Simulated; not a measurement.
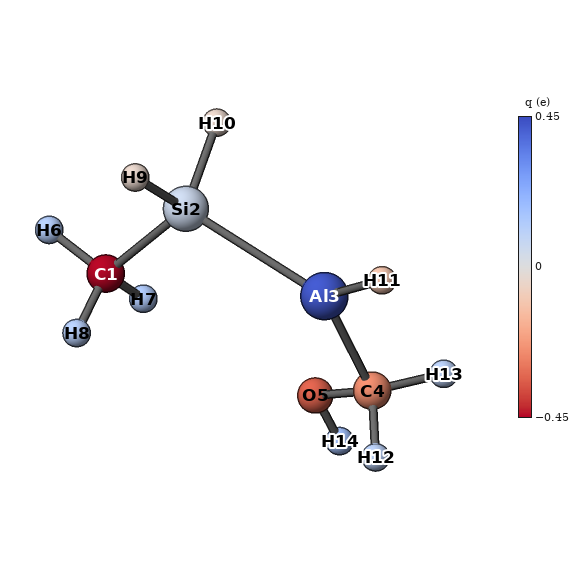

Atoms are coloured by their Mulliken charges. The computed structure is the end point of a PBE0-D4/def2-TZVP optimisation. No frequency run is at hand to confirm it as a minimum. Level of theory: RKS ωB97M-V/def2-TZVPP.

Give the Mulliken charges atom by atom.

```json
{"atom": "C1", "value (e)": "−0.44"}
{"atom": "Si2", "value (e)": "0.05"}
{"atom": "Al3", "value (e)": "0.42"}
{"atom": "C4", "value (e)": "−0.25"}
{"atom": "O5", "value (e)": "−0.33"}
{"atom": "H6", "value (e)": "0.12"}
{"atom": "H7", "value (e)": "0.13"}
{"atom": "H8", "value (e)": "0.11"}
{"atom": "H9", "value (e)": "−0.04"}
{"atom": "H10", "value (e)": "−0.04"}
{"atom": "H11", "value (e)": "−0.11"}
{"atom": "H12", "value (e)": "0.10"}
{"atom": "H13", "value (e)": "0.10"}
{"atom": "H14", "value (e)": "0.17"}
```

Mulliken values depend strongly on the basis set and can even reverse the polarity of a bond.

The wB97M-V/def2-TZVPP single point behind this (14 atoms in its input) needed 19 s (wall time) on 4 threads of Arm Neoverse V1. Launch command: `dft run in.yaml --threads 4 --pin off --events-out ev --progress --plain --max-ram 10444MiB`. The host was shared with other jobs. The program was a development build.
